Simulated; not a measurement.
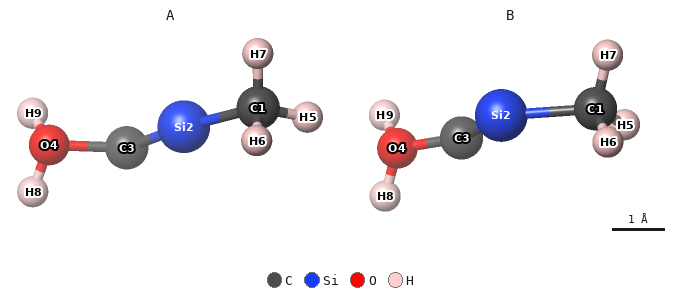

Two geometries of C₂H₅OSi (charge +1), drawn at one scale. One is the start of a relaxation, the other its converged end. The picture is a ball-and-stick view, seen at a tilt.

Computed with RKS PBE0-D4/def2-TZVP. Settings: force threshold 0.005 eV/Å; at most 200 steps.

Which one is relaxed?

Structure B is the relaxed one. Over 9 accepted moves (10 points after the start) the energy falls by 16.4 kcal/mol. Largest force component: 2.1 eV/Å at the start, 0.0018 eV/Å at the end. The line search rejected the trial step at point 6 of the run, counted from 0. The atom that moves furthest after the best rigid fit is Si2 (0.87 Å). Largest moves by element: Si 0.87 Å, C 0.64 Å, H 0.63 Å, O 0.26 Å. Among the contacts that change: C3–O4 1.509 → 1.394 Å, Si2–C3 1.727 → 1.643 Å, C1–Si2 1.867 → 1.856 Å. Among the angles between lasting bonds that change: C1–Si2–C3 169.4° → 129.7°, Si2–C3–O4 122.2° → 145.4°, C3–O4–H8 105.2° → 116.6°.

The PBE0-D4/def2-TZVP relaxation behind this (9 atoms in its input) needed 37 s of wall time on 2 threads of Arm Neoverse V1. Launch command: `dft run in.yaml --threads 2 --pin off --events-out ev --progress --plain --max-ram 4352MiB`. The host was shared, so the time is rough. The program was a development build.
